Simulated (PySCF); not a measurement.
# C$_{4}$H$_{7}$F$_{3}$Ge: what the fields show

Input file:

```
{"job": {"kind": "uv", "xc": "CAM-B3LYP", "basis": "def2-SVPD", "ip": true}, "charge": 0, "multiplicity": 1}
C      2.580614    -0.573174     0.205161
C      1.292727    -0.727156    -0.111123
C      0.459286     0.274742    -0.837406
Ge    -0.863461     1.126098     0.336682
C     -2.158552    -0.288519     0.898864
F     -2.806471    -0.795137    -0.162116
F     -3.084603     0.173386     1.747620
F     -1.544323    -1.317067     1.506230
H      3.138651     0.325003    -0.079893
H      3.124198    -1.342131     0.759555
H      0.778044    -1.642754     0.204291
H      1.079014     1.073570    -1.274606
H     -0.110728    -0.192479    -1.657776
H     -0.219847     1.694113     1.609250
H     -1.687000     2.194322    -0.401625
```

Command:

```sh
OMP_NUM_THREADS=1 python probes_run.py task.json out
```

Geometry: PBE0-D3(BJ)/def2-SVP.

Method: CAM-B3LYP/def2-SVPD, SCF density, gas phase in PySCF 2.14.0.

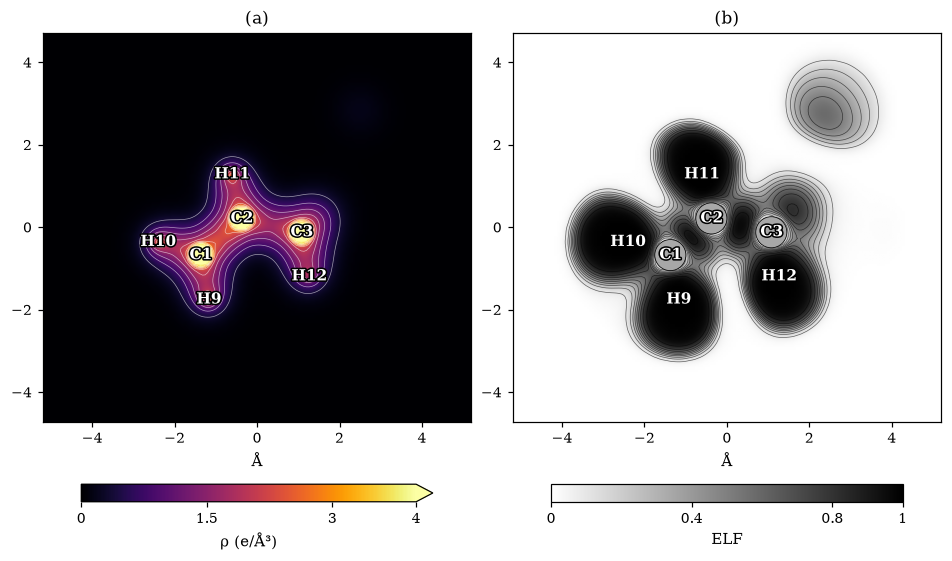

Figure 1. (a) total electron density; (b) electron localisation function on the plane of atoms C2, C1 and H10. Grey discs cover the atomic cores in the ELF map.

Interpret the plot.

Answer. The plane passes through C and H nuclei.
C–C (1.34 Å): the density is about 2.3 e/Å³ at the midpoint; the ELF peaks at about 0.95 between the atoms (a multiple bond).
C–H (1.09 Å): ρ at the midpoint is about 1.9 e/Å³; the ELF climbs to about 1 towards the hydrogen, as it does in any bond to H (a covalent bond by its length).
C–C (1.49 Å): ρ at the midpoint is about 1.7 e/Å³; the ELF peaks at about 0.95 between the atoms, as expected for localised, covalent bonding.

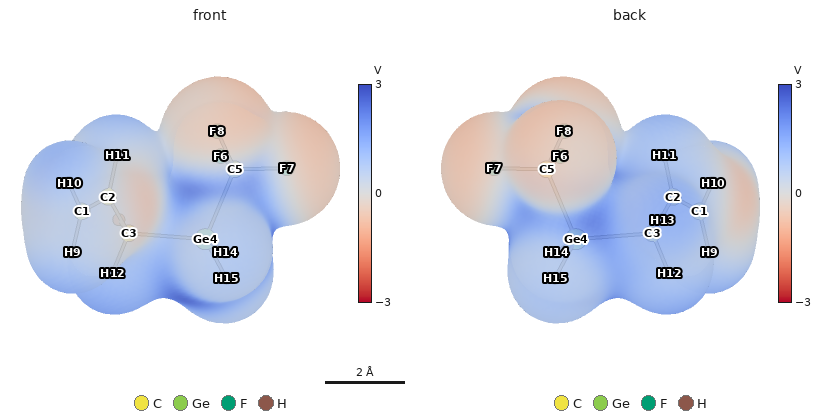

Figure 2. The molecular electrostatic potential painted on the density surface at 0.004 e/bohr³, seen from the front and from behind; red is negative and blue positive.

Describe the electrostatic potential map.

Answer. The most negative region (about −0.6 V) lies over C1, F6, F7 and F8, the most positive (about +2.3 V) over Ge4.

How polar is the molecule by this calculation?

Answer. Its dipole moment is 2.53 D.

Run time: the TDDFT CAM-B3LYP/def2-SVPD run behind this (15 atoms in its input) needed 2.2 min of wall time on one thread of Arm Neoverse V1, with a peak memory of 1.5 GiB. The host was shared with other jobs.
